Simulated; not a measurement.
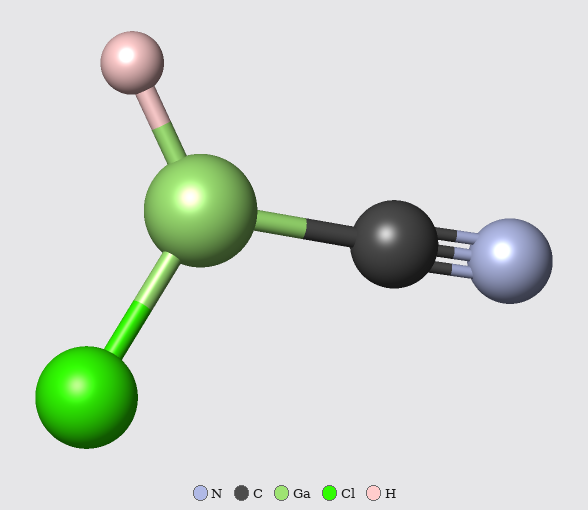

The structure as it stands in the input.

Input file:

```yaml
crystal:
  periodic: [false, false, false]
  atoms:
    - {symbol: N, position_ang: [1.282562, -1.536931, 1.399098]}
    - {symbol: C, position_ang: [0.710259, -0.785237, 0.738578]}
    - {symbol: Ga, position_ang: [-0.212049, 0.511401, -0.360764]}
    - {symbol: Cl, position_ang: [-2.031337, -0.203227, -1.187099]}
    - {symbol: H, position_ang: [0.300465, 1.940295, -0.631214]}
basis:
  gaussian: {orbitals: "6-31G*"}
hamiltonian: {xc: {name: PBE}}
md: {timestep: 0.5 fs, n_steps: 20, ensemble: nve, temperature: 1500, initial_velocities: maxwell_boltzmann, seed: 821}
```

It was started with:

```sh
dft run in.yaml --threads 2 --pin off --events-out ev --progress --plain --max-ram 32768MiB --backend cpu
```

What the program printed (its end):

```
mean field -67420.30171302 eV, -2477.6503888317 hartree, gradient 2.3e-5 eV, S^2 0.000000; 1 other end points of the search recorded, 0 dependent functions left out
the calculation of the forces begins
reference -67420.30175688 eV, -2477.6503904436 hartree; 31, 31 occupied and 55, 55 virtual orbitals, 998 factors
md step    20: t =    10.00 fs  T =   616.9 K  F+E_penalty+E_count = -67420.30171302 eV  E_kin = 0.239222 eV  conserved = -67420.06249138 eV  (28 SCF iters)
Total energy: -67420.30175688 eV, -2477.6503904436 hartree
Atom 0 at     1.297615    -1.635632     1.477466 Å, force    -2.081190     4.199141    -3.720111 eV/Å
Atom 1 at     0.831192    -0.769301     0.716418 Å, force     1.441465    -3.709677     3.576794 eV/Å
Atom 2 at    -0.233543     0.530745    -0.357671 Å, force     1.293694    -0.237198    -0.403265 eV/Å
Atom 3 at    -2.039185    -0.203076    -1.203492 Å, force    -0.454388    -0.164117     0.083794 eV/Å
Atom 4 at     0.413051     1.778575    -1.093549 Å, force    -0.199581    -0.088149     0.462788 eV/Å
Dipole moment:    -0.102290     0.582103    -0.179629 e Å
```

The calculation finished and met its thresholds.

Timing: the calculation behind this (5 atoms in its input) took 32 s of wall time on 2 threads (processor not recorded). The program was a development build.
